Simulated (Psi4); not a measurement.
# Energy and gradient calculation, with input and output: C2H2S

C2H2S, computed with HF/STO-3G, RHF (Psi4 1.11).

The geometry comes from this level: PBE0-D4/def2-TZVP.

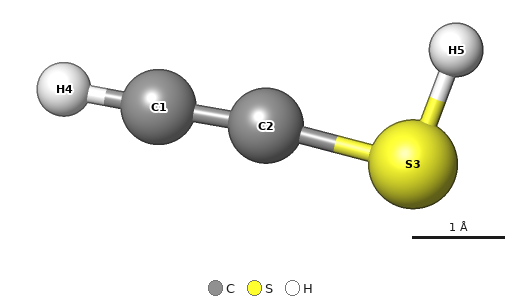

**Figure 1.** The structure as given in the input (ball-and-stick view, seen at a tilt; atoms are numbered from 1 in the order of the input). Bond lengths as drawn: C–C 1.20 Å, C–H 1.06 Å, C–S 1.68 Å and H–S 1.35 Å.

**The input (calc.dat)**
```
memory 1600 MB

molecule {
  0 1
  C     -1.196800    -0.342000     0.001900
  C      0.000700    -0.223700     0.026100
  S      1.678900    -0.197600     0.083400
  H     -2.256800    -0.433400    -0.021800
  H      1.823900     1.123100    -0.131000
  symmetry c1
  no_reorient
  no_com
}

set globals {
  basis         STO-3G
  puream        true
  e_convergence 1e-09
  d_convergence 1e-08
  scf_type      pk
}

e, wfn = gradient("hf", return_wfn=True)
oeprop(wfn, "LOWDIN_CHARGES", "MAYER_INDICES", "QUADRUPOLE")
```

Machine: 1 thread of AMD EPYC (Zen 3), 176 GiB of memory available, shared host.

Launched with:
```bash
psi4 calc.dat calc.out -n 1
```

**Output**
```
Psi4 1.11 release

gradient() will perform analytic gradient computation.

   => Loading Basis Set <=

    Name: STO-3G
    Role: ORBITAL
    Keyword: BASIS

         ---------------------------------------------------------
                                   SCF
                              RHF Reference
                        1 Threads,   1525 MiB Core
         ---------------------------------------------------------

  ==> Geometry <==

    Molecular point group: c1
    Full point group: C1

    Geometry (in Angstrom), charge = 0, multiplicity = 1:

       Center              X                  Y                   Z               Mass
    ------------   -----------------  -----------------  -----------------  -----------------
         C           -1.196800000000    -0.342000000000     0.001900000000    12.000000000000
         C            0.000700000000    -0.223700000000     0.026100000000    12.000000000000
         S            1.678900000000    -0.197600000000     0.083400000000    31.972071174400
         H           -2.256800000000    -0.433400000000    -0.021800000000     1.007825032230
         H            1.823900000000     1.123100000000    -0.131000000000     1.007825032230

  Running in c1 symmetry.

  Rotational constants: A =      3.55613  B =      0.14530  C =      0.13960 [cm^-1]
  Rotational constants: A = 106609.94582  B =   4356.10227  C =   4185.23560 [MHz]
  Nuclear repulsion =   78.999381575899974

  Charge       = 0
  Multiplicity = 1
  Electrons    = 30
  Nalpha       = 15
  Nbeta        = 15

  ==> Algorithm <==

  SCF Algorithm Type is PK.
  DIIS enabled.
  MOM disabled.
  Fractional occupation disabled.
  Guess Type is SAD.
  Energy threshold   = 1.00e-09
  Density threshold  = 1.00e-08
  Integral threshold = 1.00e-12

  ==> Primary Basis <==

  Basis Set: STO-3G
    Blend: STO-3G
    Number of shells: 13
    Number of basis functions: 21
    Number of Cartesian functions: 21
    Spherical Harmonics?: true
    Max angular momentum: 1

  ==> Integral Setup <==

  Using in-core PK algorithm.
   Calculation information:
      Number of atoms:                   5
      Number of AO shells:              13
      Number of primitives:             39
      Number of atomic orbitals:        21
      Number of basis functions:        21

      Integral cutoff                 1.00e-12
      Number of threads:                 1

  Performing in-core PK
  Using 53592 doubles for integral storage.
  We computed 3823 shell quartets total.
  Whereas there are 4186 unique shell quartets.

  ==> DiskJK: Disk-Based J/K Matrices <==

    J tasked:                  Yes
    K tasked:                  Yes
    wK tasked:                  No
    Memory [MiB]:             1144
    Schwarz Cutoff:          1E-12

  Minimum eigenvalue in the overlap matrix is 1.3647056366E-01.
  Reciprocal condition number of the overlap matrix is 6.7458733834E-02.
    Using symmetric orthogonalization.

  ==> Pre-Iterations <==

  SCF Guess: Superposition of Atomic Densities via on-the-fly atomic UHF (no occupation information).

   -------------------------
    Irrep   Nso     Nmo
   -------------------------
     A         21      21
   -------------------------
    Total      21      21
   -------------------------

  ==> Iterations <==

                        Total Energy        Delta E     RMS |[F,P]|

   @RHF iter SAD:  -467.29772887535938   -4.67298e+02   0.00000e+00
   @RHF iter   1:  -469.01135457428234   -1.71363e+00   8.64751e-03 DIIS/ADIIS
   @RHF iter   2:  -469.03277418072241   -2.14196e-02   5.69269e-03 DIIS/ADIIS
   @RHF iter   3:  -469.04019088707361   -7.41671e-03   1.35342e-03 DIIS/ADIIS
   @RHF iter   4:  -469.04095125603646   -7.60369e-04   2.76016e-04 DIIS/ADIIS
   @RHF iter   5:  -469.04100146628173   -5.02102e-05   5.66775e-05 DIIS
   @RHF iter   6:  -469.04100477692248   -3.31064e-06   2.74617e-05 DIIS
   @RHF iter   7:  -469.04100598177155   -1.20485e-06   1.09052e-05 DIIS
   @RHF iter   8:  -469.04100619668401   -2.14912e-07   8.82843e-07 DIIS
   @RHF iter   9:  -469.04100619743639   -7.52379e-10   1.61484e-07 DIIS
   @RHF iter  10:  -469.04100619745213   -1.57456e-11   2.91205e-08 DIIS
   @RHF iter  11:  -469.04100619745282   -6.82121e-13   3.64117e-09 DIIS
  Energy and wave function converged.

  ==> Post-Iterations <==

    Orbital Energies [Eh]
    ---------------------

    Doubly Occupied:

       1A    -90.814549     2A    -10.990279     3A    -10.979137
       4A     -8.708450     5A     -6.341260     6A     -6.338683
       7A     -6.335569     8A     -0.998244     9A     -0.890084
      10A     -0.656486    11A     -0.552481    12A     -0.445813
      13A     -0.402796    14A     -0.323864    15A     -0.259089

    Virtual:

      16A      0.363645    17A      0.413889    18A      0.473445
      19A      0.506153    20A      0.676682    21A      1.433838

    Final Occupation by Irrep:
              A
    DOCC [    15 ]
    NA   [    15 ]
    NB   [    15 ]

  @RHF Final Energy:  -469.04100619745282

   => Energetics <=

    Nuclear Repulsion Energy =             78.9993815758999745
    One-Electron Energy =                -806.0072059313649788
    Two-Electron Energy =                 257.9668181580121882
    Total Energy =                       -469.0410061974528162

Computation Completed

Properties will be evaluated at   0.000000,   0.000000,   0.000000 [a0]

Properties computed using the SCF density matrix

 Multipole Moments:

 ------------------------------------------------------------------------------------
     Multipole            Electronic (a.u.)      Nuclear  (a.u.)        Total (a.u.)
 ------------------------------------------------------------------------------------

 L = 1.  Multiply by 2.5417464519 to convert [e a0] to [Debye]
 Dipole X            :        -36.3278869           36.3827081            0.0548212
 Dipole Y            :         11.4081762          -11.0853224            0.3228538
 Dipole Z            :         -2.6020832            2.5503744           -0.0517088
 Magnitude           :                                                    0.3315324

 ------------------------------------------------------------------------------------

	total time  =          1 seconds =       0.02 minutes

         ------------------------------------------------------------
                                   SCF GRAD
         ------------------------------------------------------------

  ==> Geometry <==

    Molecular point group: c1
    Full point group: C1

    Geometry (in Angstrom), charge = 0, multiplicity = 1:

       Center              X                  Y                   Z               Mass
    ------------   -----------------  -----------------  -----------------  -----------------
         C           -1.196800000000    -0.342000000000     0.001900000000    12.000000000000
         C            0.000700000000    -0.223700000000     0.026100000000    12.000000000000
         S            1.678900000000    -0.197600000000     0.083400000000    31.972071174400
         H           -2.256800000000    -0.433400000000    -0.021800000000     1.007825032230
         H            1.823900000000     1.123100000000    -0.131000000000     1.007825032230

  Nuclear repulsion =   78.999381575899974

  ==> Basis Set <==

  Basis Set: STO-3G
    Blend: STO-3G
    Number of shells: 13
    Number of basis functions: 21
    Number of Cartesian functions: 21
    Spherical Harmonics?: true
    Max angular momentum: 1

  ==> DirectJKGrad: Integral-Direct SCF Gradients <==

    Gradient:                    1
    J tasked:                  Yes
    K tasked:                  Yes
    wK tasked:                  No
    Integrals threads:           1
    Schwarz Cutoff:          1E-12

  -Total Gradient:
     Atom            X                  Y                   Z
    ------   -----------------  -----------------  -----------------
       1       -0.088349342237    -0.010219887666    -0.001531566057
       2        0.115984610846     0.010759986581     0.002455064859
       3       -0.030533268417    -0.007693987703     0.000161082690
       4        0.000677407993    -0.000032887299     0.000029351222
       5        0.002220591813     0.007186776084    -0.001113932715

	total time  =          0 seconds =       0.00 minutes

Properties will be evaluated at   0.000000,   0.000000,   0.000000 [a0]
OEProp: No title given, name of density matrix used for the following properties is 'SCF density'

 Multipole Moments:

 ------------------------------------------------------------------------------------
     Multipole            Electronic (a.u.)      Nuclear  (a.u.)        Total (a.u.)
 ------------------------------------------------------------------------------------

 L = 1.  Multiply by 2.5417464519 to convert [e a0] to [Debye]
 Dipole X            :        -36.3278869           36.3827081            0.0548212
 Dipole Y            :         11.4081762          -11.0853224            0.3228538
 Dipole Z            :         -2.6020832            2.5503744           -0.0517088
 Magnitude           :                                                    0.3315324

 L = 2.  Multiply by 1.3450342976 to convert [e a0^2] to [Debye ang]
 Quadrupole XX       :       -236.0972690          221.8096397          -14.2876293
 Quadrupole XY       :          0.8644161            0.6192335            1.4836496
 Quadrupole XZ       :         -7.4161931            7.2744648           -0.1417283
 Quadrupole YY       :        -27.1440481           10.9844364          -16.1596117
 Quadrupole YZ       :          1.4497872           -1.5722886           -0.1225013
 Quadrupole ZZ       :        -17.6414238            0.4750735          -17.1663504
 Traceless XX        :       -142.4696887          144.0532565            1.5835678
 Traceless YY        :         66.4835322          -66.7719468           -0.2884146
 Traceless ZZ        :         75.9861565          -77.2813097           -1.2951532

 ------------------------------------------------------------------------------------
  Lowdin Charges: (a.u.)
   Center  Symbol    Alpha    Beta     Spin     Total
       1     C     3.05259  3.05259  0.00000 -0.10519
       2     C     3.08888  3.08888  0.00000 -0.17775
       3     S     7.87422  7.87422  0.00000  0.25155
       4     H     0.46542  0.46542  0.00000  0.06916
       5     H     0.51889  0.51889  0.00000 -0.03777

  Total alpha = 15.00000, Total beta = 15.00000, Total charge = -0.00000

  Mayer Bond Indices:

  Irrep: 1 Size: 5 x 5

                 1                   2                   3                   4                   5

    1     0.00000000000000     2.88949918253673     0.07889219077489     0.98472446233102     0.02075870010090
    2     2.88949918253673     0.00000000000000     1.06372399747861     0.00236687868839     0.00928807785447
    3     0.07889219077489     1.06372399747861     0.00000000000000     0.00247775721102     0.96985091383437
    4     0.98472446233102     0.00236687868839     0.00247775721102     0.00000000000000     0.00005171922304
    5     0.02075870010090     0.00928807785447     0.96985091383437     0.00005171922304     0.00000000000000

  Atomic Valences:

 #  #
 Irrep: 1
      1:    3.973874535743542
      2:    3.964878136558209
      3:    2.114944859298881
      4:    0.989620817453473
      5:    0.999949411012780

    Psi4 run time: 0:00:01.26
```

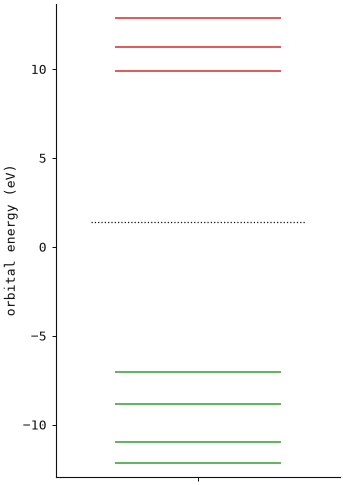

**Figure 2.** Orbital energies near the frontier; the dotted line parts filled from empty levels, and levels within 0.02 eV of each other stand side by side. Highest filled −7.05 eV, lowest empty 9.90 eV, 16.95 eV apart.

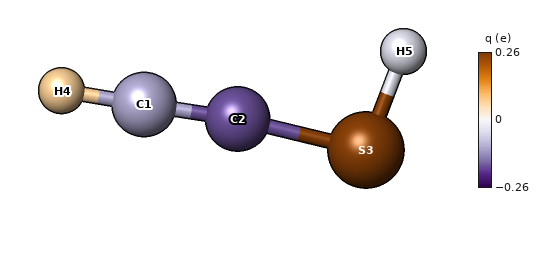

**Figure 3.** Löwdin charges, as the colour of each atom (ball-and-stick view, seen at a tilt; atoms are numbered from 1 in the order of the input). By element: C −0.18 to −0.11, S +0.25 and H −0.04 to +0.07 e.

**Summary**

```json
{"quantity": "outcome", "value": "converged"}
{"quantity": "total energy", "value": "−469.041006 hartree"}
{"quantity": "basis functions", "value": "21"}
{"quantity": "largest force", "value": "5.991 eV/Å"}
{"quantity": "HOMO", "value": "−7.05 eV"}
{"quantity": "LUMO", "value": "9.90 eV"}
{"quantity": "dipole moment", "value": "0.84 D"}
{"quantity": "wall time", "value": "3.6 s"}
{"quantity": "peak memory", "value": "0.18 GiB"}
```
